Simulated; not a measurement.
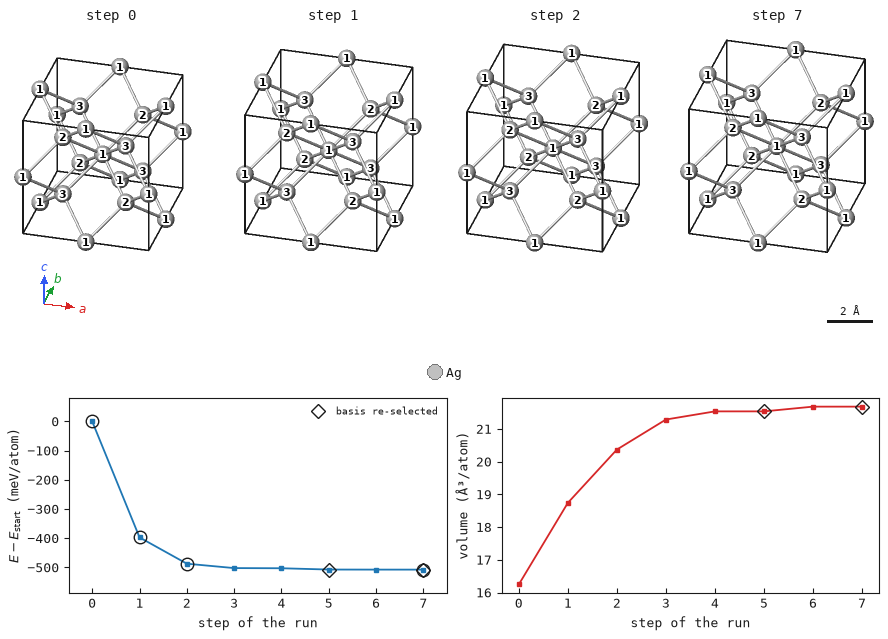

Frames of a relaxation of solid Ag (a generated structure, set up in Fm-3m) (coarse preliminary run), marked on the history of the run. The picture is a ball-and-stick view of the conventional cell (4 times the calculation's cell), seen from a free direction. Lengths and directions refer to the drawn axes.

The calculation used DFT PBE, scalar-relativistic, plane waves, PAW.

The input:
```yaml
crystal:
  lattice:
    - [0.0, 2.89936203, 2.89936203]
    - [2.89936203, 0.0, 2.89936203]
    - [2.89936203, 2.89936203, 0.0]
  atoms:
    - { symbol: Ag, position: [0.5, 0.5, 0.5] }
    - { symbol: Ag, position: [0.75, 0.75, 0.75] }
    - { symbol: Ag, position: [0.25, 0.25, 0.25] }
basis:
  ecutwfc: 420
kpoints:
  mp_grid: { grid: [6, 6, 6] }
hamiltonian:
  xc: pbe
scf:
  occupations: { method: gaussian, width: 0.1 }
  lower_state_search: "off"
output:
  forces: true
  stress: true
  eigenvalues: true
relax:
  adjacent_minimum: "off"
  f_tol: 0.04
  max_steps: 70
  cell: { stress_tol: 0.4 }
```

Command:
```bash
dft run input.yaml --threads 1 --pin off --max-ram 2048MiB --backend cpu --events-out ev --progress --plain --runs-dir out
```

> What happens along the run?

After 5 accepted moves (7 points after the start) the energy has fallen by 507 meV per atom. All forces vanish by symmetry, so only the cell relaxes. The pressure goes from 40.64 to 0.08 GPa. The SCF was repeated twice at an unchanged geometry on a basis and grid sized afresh for the cell, which shifted the energy by 4.4 meV per atom at most. No atom moves by more than 0.005 Å relative to the cell. Cell: a = b = c 5.799 → 6.384 Å (+10.1 %). Volume +33.5 %. Some distances before and after: Ag2–Ag3 2.899 → 3.192 Å, Ag1–Ag2 2.511 → 2.764 Å. The space group stays Fm-3m (No. 225). The run took 13 s on 1 thread of Arm Neoverse V1, on a shared host, peak memory 0.32 GiB. Energy changes below include the shifts from bases selected anew. From step 0 to 1: volume +15.3 %, energy −397 meV per atom. From step 1 to 2: volume +8.7 %, energy −90.0 meV per atom. From step 2 to 7: volume +6.4 %, energy −20.3 meV per atom.

```csv
step,"E − E(0), meV/atom","pressure, GPa","volume, Å³/atom",note
0,0.00,40.64,16.249,
1,-396.98,13.94,18.743,
2,-487.01,4.63,20.372,
3,-502.02,0.89,21.290,
4,-502.61,0.00,21.539,
5,-507.02,0.51,21.539,"same geometry, new basis"
6,-507.23,0.08,21.684,
7,-507.28,0.08,21.684,"same geometry, new basis"
```
